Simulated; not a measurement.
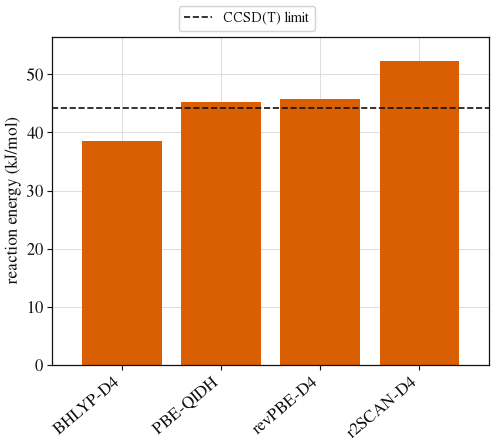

Electronic reaction energy of CH₆AlBO₂Si ([OH][Al]([OH])[CH]1B[SiH2]1) + SiH₄ ([SiH4]) → AlH₃O₂ ([OH][AlH][OH]) + CH₇BSi₂ ([SiH3]C1B[SiH2]1) (SMILES in brackets) at several levels (functionals in def2-TZVPP unless a basis is named), isolated molecules at PBE0-D4 triple-zeta geometries, minima by their frequencies, no zero-point or thermal terms. The line is frozen-core CCSD(T) at the basis limit (MP2 extrapolated from triple and quadruple zeta, plus CCSD(T) less MP2 in a smaller set). PBE-QIDH holds a correlation term that converges slowly with the basis, so part of the distance to the limit is basis error. No dispersion term is added to PBE-QIDH.

### Which level comes closest to the line (CCSD(T) limit), and which misses most?

Closest PBE-QIDH (45.3 kJ/mol), against 44.2 kJ/mol; farthest r2SCAN-D4 (52.3 kJ/mol).

### What range do the values span, the line included?

From 38.5 kJ/mol (BHLYP-D4) to 52.3 kJ/mol (r2SCAN-D4).

Note: one conformer of each flexible molecule.
